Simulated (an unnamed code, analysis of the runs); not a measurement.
# Scatterers in a linear C chain, part 6 of 6

Which defect blocks the current most, and in which spin?

unnamed code; DFT RPBE, plane waves, PAW; relaxation of a chain's period (the session's first sound run).

So far, conductance of the junction (G₀): step 5 (transmission, 18 atoms, spin none, defect HH set into the chain) 0.0267; step 8 (transmission between the leads, 16 atoms, spin collinear, defect one C replaced …) 0.883. Also absolute moment (μB): step 7 (relaxing the junction, 16 atoms, spin collinear, defect one …) 5.27; step 8 5.53.

## 11. Transmission between the leads, 17 atoms, spin none, defect N placed at the side, bridge site

This step: DFT RPBE, plane waves, PAW; transmission of a junction in a chain (unnamed code).

The transmission is computed for this geometry, without spin, unlike the transmission run before.

The input, input.yaml:

```yaml
crystal:
  lattice:
    - [7.5, 0.0, 0.0]
    - [0.0, 7.5, 0.0]
    - [0.0, 0.0, 20.5876434934]
  atoms:
    - { symbol: C, position: [0.5, 0.5, 0.0] }
    - { symbol: C, position: [0.5, 0.5, 0.0625] }
    - { symbol: C, position: [0.5, 0.5, 0.125] }
    - { symbol: C, position: [0.5, 0.5, 0.1875] }
    - { symbol: C, position: [0.5, 0.507898057, 0.2507766803] }
    - { symbol: C, position: [0.5, 0.5213940761, 0.3124123541] }
    - { symbol: C, position: [0.5, 0.5484800667, 0.3753179651] }
    - { symbol: C, position: [0.5, 0.5837737079, 0.4354115804] }
    - { symbol: C, position: [0.5, 0.6423033683, 0.4968619844] }
    - { symbol: C, position: [0.5, 0.6395942235, 0.5670464007] }
    - { symbol: C, position: [0.5, 0.577230247, 0.6279508423] }
    - { symbol: C, position: [0.5, 0.5396098827, 0.6879097741] }
    - { symbol: C, position: [0.5, 0.5118633269, 0.750708189] }
    - { symbol: C, position: [0.5, 0.5, 0.8125] }
    - { symbol: C, position: [0.5, 0.5, 0.875] }
    - { symbol: C, position: [0.5, 0.5, 0.9375] }
    - { symbol: "N", position: [0.5, 0.7963491309, 0.5326677706] }
kpoints:
  mp_grid: { grid: [1, 1, 6] }
scf:
  occupations: { method: fermi_dirac, width: 0.05 }
hamiltonian:
  xc: rpbe
output:
  transmission:
    e_range: [-2, 2]
    de: 0.035
    kmesh: [1, 1]
    reduced_basis: true
    leads: [[15, 0]]
  dos: { projected: true, e_range: [-4, 3] }
  write_potential: true
  write_density: true
  volumetric_format: npy
```

Started as:

```
$ dft run input.yaml --threads 4 --pin off --max-ram 8192MiB --backend cpu --events-out ev --progress --plain --runs-dir out
```

Numbers of over 12 decimals in the logs are rounded to 6 here.

What it wrote:

```text
[...]
Crystal: 17 atoms, lattice volume = 1158.055 Å³
Basis set: ecut = 420 eV, 22709 PW (Γ)
Bands: 52, of which v1, the nominal top of the filled ones, is band 35 counted from 1 (34 counted from 0)
Symmetry: 2 space group operations
[...]
k-points: 4 of 6 (time reversal used)
[...]
SCF iter   1: F=—  HF=-4405.544194 eV  |F-HF|=—  |Δ(HF+E_count)|=         —  Δρ=5.32e-3  dr2=7.62e-1  ethr=1.77e-3  ⟨swp⟩=12.8  Hψ=1398  notcnv=0  defer=20
[...]
SCF iter   8: F=-4405.417968 eV  HF=-4405.417968 eV  |F-HF|=3.91e-8  |Δ(HF+E_count)|=   6.34e-7  Δρ=1.36e-6  dr2=1.87e-8  ethr=1.45e-10  ⟨swp⟩=23.8  Hψ=1377  notcnv=0
SCF 1 converged in 8 iterations: F = -4405.417968 eV  dr2 = 1.87e-8
[...]
transmission: 26 of 156 steps passed
transmission: 52 of 156 steps passed
[...]
transmission: 156 of 156 steps passed
[...]
SCF converged after 8 iterations
Free energy (F): -4405.417968 eV
[...]
Internal energy: -4405.388515 eV  (E = F + TS)
E sigma→0 (E₀):  -4405.403241 eV
Entropy (-TS):   -0.029453 eV (-1.733 meV/atom)
Fermi energy:    -3.610133 eV
[...]
--- Band table (eV) ---
  k-point 0: bands = [... 31 lower, -5.5936, -4.4905, -4.0536, -3.8157, -3.0588, -2.5104, -1.2746, -1.2703, ... 13 higher]
  k-point 1: bands = [... 31 lower, -5.4753, -4.6124, -4.1401, -3.7030, -2.9710, -2.5289, -1.3643, -1.3630, ... 13 higher]
  k-point 2: bands = [... 31 lower, -5.2834, -4.8328, -4.3096, -3.5154, -2.8016, -2.5766, -1.5441, -1.5040, ... 13 higher]
  k-point 3: bands = [... 31 lower, -5.1869, -4.9564, -4.4017, -3.4262, -2.7133, -2.6086, -1.6369, -1.5638, ... 13 higher]
--- Transmission ---
  basis      : 497 plane waves across, 26 finite elements along
  points     : 1, standing for a mesh of 1 x 1
  unconverged: the k-mesh may be too coarse, since an axis without vacuum has one point: set a kmesh with more there, and mesh_tolerance
[...]
filled         : 11.1 meV over the level at which it is neutral
    channels       : 2.000000e0 a spin
[...]
junction   : crystal 0 to crystal 0, 0.11 to 19.41 Å
    transmission   : 4.362038e-1 a spin
[...]
conductance    : 5.9910e13 S/m² at 300 K (5.9890e13 on every other energy)
[...]
resistance     : 1.3062e-2 Ω µm² beyond half of each lead's own
```

Wall time 23 s (4 threads of Arm Neoverse V1, shared host); peak memory 1.3 GiB.

This step gave:

```yaml
energy_at_zero_smearing: -4405.4032 eV
transmission_at_the_energy_nearest_the_fermi_level_one_spin: 0.4362
step_of_the_lead_s_hamiltonian: 7.5 meV
conductance_of_the_junction: 0.4349 G₀
```

Table of transmission, one spin by energy, zero at the Fermi level:

| energy (eV) | transmission, one spin |
| --- | --- |
| -2.0000 | 0.813 |
| -1.7550 | 0.721 |
| -1.5100 | 0.653 |
| -1.2650 | 0.607 |
| -0.9850 | 0.570 |
| -0.7400 | 0.544 |
| -0.4950 | 0.516 |
| -0.2500 | 0.481 |
| -0.0050 | 0.436 |
| 0.2400 | 0.379 |
| 0.4850 | 0.310 |
| 0.7650 | 0.228 |
| 1.0100 | 0.171 |
| 1.2550 | 0.144 |
| 1.5000 | 0.154 |
| 1.7450 | 0.191 |

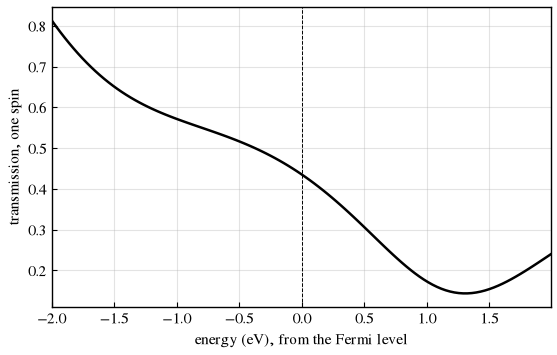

Transmission, one spin against energy.

The open channels of the lead, one spin stays at 2 for energy from -2 to 1.99 eV.

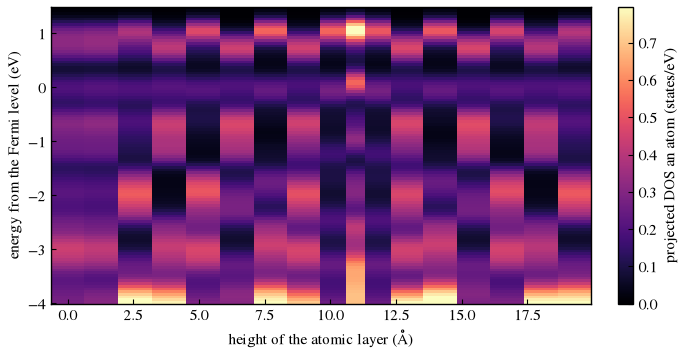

Projected DOS an atom over height of the atomic layer and energy from the Fermi level.  broadened by a Gaussian of 0.15 eV, since few k-points sample the long cell.

The conductance is 0.435 G₀, with 2 channels a spin open in the lead. The lead's Hamiltonian steps by 7.5 meV, which the program lets pass, though it counts in the error estimate.

## 12. Landauer integrals, 17 atoms

This step: Landauer integrals over the computed T(E), interpolated linearly between its energies (analysis of the runs above).

Numbers from this step:

| Property | Result |
| --- | --- |
| conductance at 300 K, interpolated from T(E) | 0.4349 G₀ |
| thermopower at 300 K | 3.535 μV/K |
| Lorenz number over L0 | 0.9972 |

T(E) held rigid; rough near sharp steps of T(E). Table of conductance at 300 K by shift of the leads' level:

| shift of the leads' level (eV) | conductance at 300 K (G₀) |
| --- | --- |
| -1.50 | 0.651 |
| -1.25 | 0.605 |
| -1.00 | 0.572 |
| -0.75 | 0.545 |
| -0.50 | 0.516 |
| -0.25 | 0.481 |
| 0.00 | 0.435 |
| 0.25 | 0.376 |
| 0.50 | 0.306 |
| 0.75 | 0.233 |
| 1.00 | 0.173 |
| 1.25 | 0.145 |
| 1.50 | 0.155 |

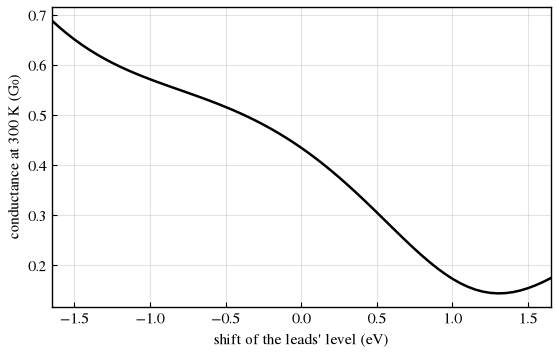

Conductance at 300 K, plotted against shift of the leads' level.

T(E) held rigid; rough near sharp steps of T(E). Table of thermopower at 300 K by shift of the leads' level:

```csv
shift of the leads' level (eV),thermopower at 300 K (μV/K)
-1.50,2.54
-1.25,1.86
-1.00,1.47
-0.75,1.43
-0.50,1.76
-0.25,2.45
0.00,3.53
0.25,5.08
0.50,7.04
0.75,8.73
1.00,7.81
1.25,1.82
1.50,-4.89
```

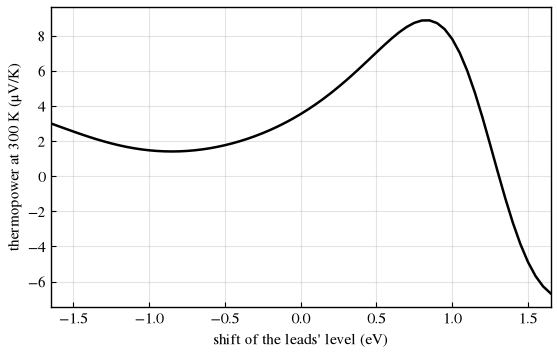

Thermopower at 300 K, plotted against shift of the leads' level.

The two levels move by half the bias each and T(E) is held rigid. The current from the zero-bias T(E) by bias:

```
bias (V)  current from the zero-bias T(E) (μA)
   0.000                                     0
   0.100                                  3.37
   0.200                                  6.73
   0.300                                  10.1
   0.400                                  13.4
   0.500                                  16.8
   0.600                                  20.1
   0.700                                  23.4
   0.800                                  26.6
   0.900                                  29.9
   1.000                                  33.1
   1.100                                  36.2
   1.200                                  39.4
   1.300                                  42.5
   1.400                                  45.5
   1.500                                  48.6
   1.600                                  51.5
   1.700                                  54.5
   1.800                                  57.4
   1.900                                  60.4
   2.000                                  63.3
```

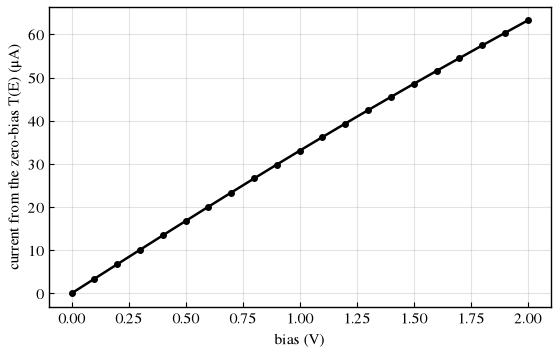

Current from the zero-bias T(E) against bias.

The thermopower is 3.53 μV/K. The Lorenz ratio is 1.00, where the Wiedemann-Franz law gives 1. Moving the level by up to 0.1 eV either way gives 3.0 to 4.1 μV/K.

## 13. The same system on other settings: output.transmission.reduced_basis = false

This step: DFT RPBE, plane waves, PAW; transmission of a junction in a chain; changed: output.transmission.reduced_basis = false (unnamed code).

System of this step: linear C chain, HH set into the chain. The cell holds 18 atoms: 16 C and 2 H. Cell: a = 7.500 Å, b = 7.500 Å, c = 22.057 Å, α = 90.0°, β = 90.0°, γ = 90.0°. Regions: held atoms, 7 atoms (7 C); free atoms, 11 atoms (9 C and 2 H). Vacuum lies along a and b. The structure's axis is c.

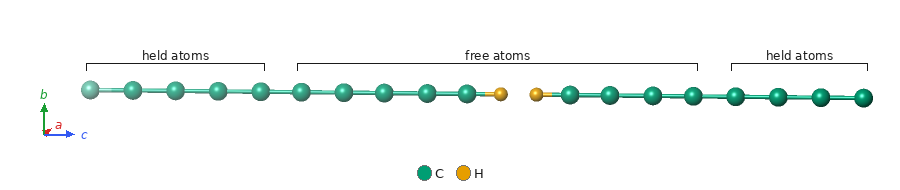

The cell of this step (carbon teal, hydrogen orange). Some periodic images of atoms are drawn too.

The atoms of the transmission run (HH set into the chain) are kept and the input is varied, to see whether the result depends on it. The ELF is not written this time.

The input, input.yaml:

```yaml
crystal:
  lattice:
    - [7.5, 0.0, 0.0]
    - [0.0, 7.5, 0.0]
    - [0.0, 0.0, 22.0570434934]
  atoms:
    - { symbol: C, position: [0.5, 0.5, 0.0] }
    - { symbol: C, position: [0.5, 0.5, 0.058336364] }
    - { symbol: C, position: [0.5, 0.5, 0.116672728] }
    - { symbol: C, position: [0.5, 0.5, 0.175009092] }
    - { symbol: C, position: [0.5, 0.5, 0.2306014756] }
    - { symbol: C, position: [0.5, 0.5, 0.2887771001] }
    - { symbol: C, position: [0.5, 0.5, 0.3440014754] }
    - { symbol: C, position: [0.5, 0.5, 0.4028740353] }
    - { symbol: C, position: [0.5, 0.5, 0.4573356246] }
    - { symbol: C, position: [0.5, 0.5, 0.5984360728] }
    - { symbol: C, position: [0.5, 0.5, 0.6529373757] }
    - { symbol: C, position: [0.5, 0.5, 0.7117266239] }
    - { symbol: C, position: [0.5, 0.5, 0.7670830037] }
    - { symbol: C, position: [0.5, 0.5, 0.824990908] }
    - { symbol: C, position: [0.5, 0.5, 0.883327272] }
    - { symbol: C, position: [0.5, 0.5, 0.941663636] }
    - { symbol: H, position: [0.5, 0.5, 0.5034501959] }
    - { symbol: H, position: [0.5, 0.5, 0.5523246228] }
kpoints:
  mp_grid: { grid: [1, 1, 6] }
scf:
  occupations: { method: fermi_dirac, width: 0.05 }
hamiltonian:
  xc: rpbe
output:
  transmission:
    e_range: [-2, 2]
    de: 0.035
    kmesh: [1, 1]
    reduced_basis: false
    leads: [[15, 0]]
  dos: { projected: true, e_range: [-4, 3] }
  write_potential: true
  write_density: true
  volumetric_format: npy
```

What it wrote:

```text
[...]
Crystal: 18 atoms, lattice volume = 1240.709 Å³
Basis set: ecut = 420 eV, 24257 PW (Γ)
Bands: 51, of which v1, the nominal top of the filled ones, is band 33 counted from 1 (32 counted from 0)
Symmetry: 8 space group operations
[...]
k-points: 4 of 6 (time reversal used)
[...]
SCF iter   1: F=—  HF=-4051.547750 eV  |F-HF|=—  |Δ(HF+E_count)|=         —  Δρ=4.19e-3  dr2=2.52e-1  ethr=1.77e-3  ⟨swp⟩=13.2  Hψ=1452  notcnv=0  defer=20
[...]
SCF iter  12: F=-4051.465782 eV  HF=-4051.465782 eV  |F-HF|=3.54e-8  |Δ(HF+E_count)|=   2.29e-7  Δρ=1.45e-6  dr2=3.51e-8  ethr=1.52e-10  ⟨swp⟩=24.2  Hψ=1240  notcnv=0
SCF 1 converged in 12 iterations: F = -4051.465782 eV  dr2 = 3.51e-8
[...]
transmission: 6 of 30 steps passed
transmission: 10 of 30 steps passed
[...]
transmission: 30 of 30 steps passed
[...]
SCF converged after 12 iterations
Free energy (F): -4051.465782 eV
[...]
Internal energy: -4051.465775 eV  (E = F + TS)
E sigma→0 (E₀):  -4051.465779 eV
Entropy (-TS):   -0.000007 eV (-0.000 meV/atom)
Fermi energy:    -3.640110 eV
[...]
--- Band table (eV) ---
  k-point 0: bands = [... 29 lower, -5.5424, -5.5424, -4.2861, -4.2861, -3.0042, -3.0042, -1.3622, -1.3622, ... 14 higher]
  k-point 1: bands = [... 29 lower, -5.5240, -5.5240, -4.3082, -4.3082, -2.9731, -2.9731, -1.4229, -1.4229, ... 14 higher]
  k-point 2: bands = [... 29 lower, -5.4873, -5.4873, -4.3519, -4.3519, -2.9093, -2.9093, -1.5339, -1.5339, ... 14 higher]
  k-point 3: bands = [... 29 lower, -5.4689, -5.4689, -4.3735, -4.3735, -2.8763, -2.8763, -1.5865, -1.5865, ... 14 higher]
--- Transmission ---
  basis      : 497 plane waves across, 30 finite elements along
  points     : 1, standing for a mesh of 1 x 1
[...]
filled         : 38.7 meV under the level at which it is neutral
    channels       : 2.000000e0 a spin
[...]
junction   : crystal 0 to crystal 0, -0.11 to 20.66 Å
    transmission   : 2.667059e-2 a spin
    conductance    : 3.6816e12 S/m² at 300 K (3.6825e12 on every other energy)
[...]
resistance     : 2.6799e-1 Ω µm² beyond half of each lead's own
```

Run time: 4.3 min. Hardware: 4 threads; peak memory 2.9 GiB; 17 min of CPU time.

Numbers from this step:

* transmission at the energy nearest the Fermi level, one spin: 0.02667
* step of the lead's Hamiltonian: 5.8 meV
* conductance of the junction: 0.02673 G₀

Table of transmission, one spin by energy, zero at the Fermi level:

```
energy (eV)  transmission, one spin
     -2.000                  0.0264
     -1.790                  0.0247
     -1.615                  0.0234
     -1.405                  0.0223
     -1.195                  0.0218
     -0.985                  0.0218
     -0.810                  0.0221
     -0.600                  0.0228
     -0.390                  0.0239
     -0.215                  0.0250
     -0.005                  0.0267
      0.205                  0.0288
      0.415                  0.0316
      0.590                  0.0345
      0.800                  0.0390
      1.010                  0.0449
      1.185                  0.0512
      1.395                  0.0610
      1.605                  0.0737
      1.815                  0.0898
```

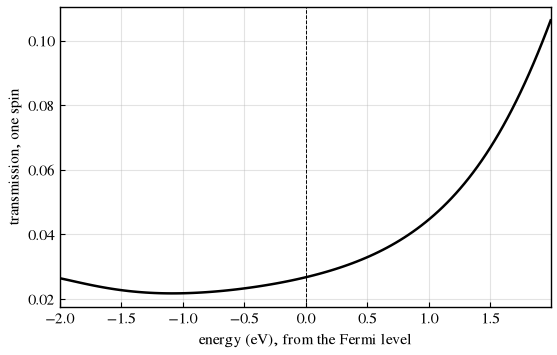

Transmission, one spin, plotted against energy.

The open channels of the lead, one spin stays at 2 for energy from -2 to 1.99 eV.

It took 4.3 min against 24 s for the run it varies, and the conductance is 0.0267 G₀ against 0.0267 G₀.

The transmission at the energy nearest the Fermi level, one spin, channels at the energy nearest the Fermi level, one spin, step of the lead's Hamiltonian and conductance of the junction stay within 0.2 % plus 0.001 of the run it varies.

## 14. Outcome

| Item | Value |
| --- | --- |
| conductance of the perfect wire | 2.00 G₀ |
| conductance, HH set into the chain | 0.0267 G₀ |
| thermopower, HH set into the chain | -2.50 μV/K |
| conductance, one C replaced by Cr | 0.883 G₀ |
| thermopower, one C replaced by Cr | 3.86 μV/K |
| spin polarisation of T at the Fermi level, one C replaced by Cr | 86.5 % |
| conductance, N placed at the side, bridge site | 0.435 G₀ |
| thermopower, N placed at the side, bridge site | 3.53 μV/K |

In words: The lowest conductance comes with HH set into the chain (0.0267 G₀) and the highest with one C replaced by Cr (0.883 G₀). With HH set into the chain, 1 % of the conductance of that run's own lead (2.00 G₀) is left, so it blocks most of the current. With one C replaced by Cr, 44 % of the conductance of that run's own lead (2.00 G₀) is left. With N placed at the side, bridge site, 22 % of the conductance of that run's own lead (2.00 G₀) is left, so it blocks most of the current. Transport is coherent and elastic here: the atoms are frozen, so scattering by vibrations plays no part. With N placed at the side, bridge site several atoms of the wire itself moved far in the relaxation, so the changed stretch between the held leads may scatter as well as the defect. Adsorbates are named by the site where they were placed; the distances after each relaxation show where they ended. The free region is short: held atoms still bear up to 4.7 eV/Å after a relaxation, and in that cell it isn't centred on the defect. No search over magnetic orders was made; another may lie lower. In 1 run the program finds the step of the lead's Hamiltonian too large, so longer leads may change the transmission. A cell with an odd number of electrons ran without spin; a level of the scatterer near the Fermi level could split if spin were allowed. The program marked the mesh across the current as unconverged: one point across may be too few, as where atoms come near their images or a face has no vacuum. The lead's cell of one atom keeps the chain straight and evenly spaced; a zigzag or dimerised form may lie lower.

[Logs are printed without paths, hosts, clocks, repeated set-up lines and the standing remarks that a program may print on its own settings, such as how far it seeks lower states.]

[Hosts, paths, dates, database ids (printed as entryN), source tags and the programs' standing remarks are cut or masked in the printed files.]
